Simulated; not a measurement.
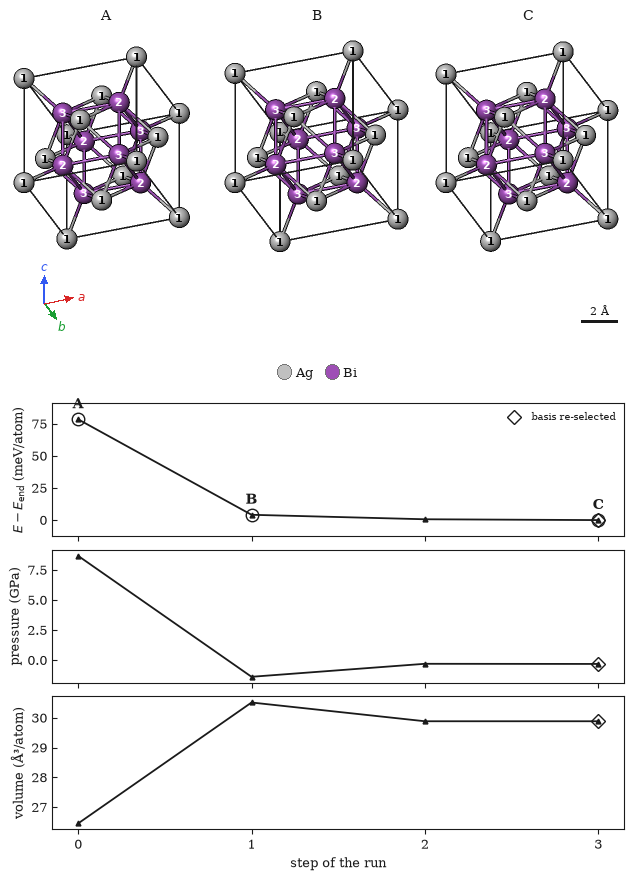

Frames of a relaxation of a crystal of AgBi2 (built on the fluorite_225 type) (coarse preliminary run), marked on the history of the run. Style: ball-and-stick. Shown: the conventional cell (4 times the calculation's cell), from a free direction. Lengths and directions refer to the drawn axes.

Case: fluorite type (Fm-3m, No. 225).

Computed with DFT PBE, scalar-relativistic, plane waves, PAW. Settings: plane-wave cutoff 420 eV; k-point mesh 4 × 4 × 4; occupations gaussian; smearing width 0.1 eV; no spin polarisation; cell and atoms relaxed; force threshold 0.04 eV/Å; at most 70 steps.

Question: Describe the path.

Answer: The atoms keep their places relative to the cell (all moves are under 0.005 Å). The volume changes by +13.0 %, with a = b = c 6.822 → 7.105 Å (+4.1 %). Some distances before and after: Bi2–Bi3 3.411 → 3.552 Å, Ag1–Bi2 2.954 → 3.076 Å. The space group stays Fm-3m (No. 225). The energy falls by 78.5 meV per atom in 2 accepted moves (3 points after the start). All forces vanish by symmetry, so only the cell relaxes. The pressure goes from 8.67 to −0.31 GPa. The SCF was repeated once at an unchanged geometry on a basis and grid sized afresh for the cell, which shifted the energy by 0.6 meV per atom at most. From step 0 to 1: volume +15.3 %, energy −74.4 meV per atom. From step 1 to 3: volume −2.1 %, energy −4.1 meV per atom.

Run time: the PBE cell relaxation behind this (3 atoms in its input) took 7.9 s of wall time on one thread of Arm Neoverse V1, with a peak memory of 0.32 GiB. Launch command: `dft run input.yaml --threads 1 --pin off --max-ram 2560MiB --backend cpu --events-out ev --progress --plain --runs-dir out`. The host was shared with other jobs. The program was a development build.
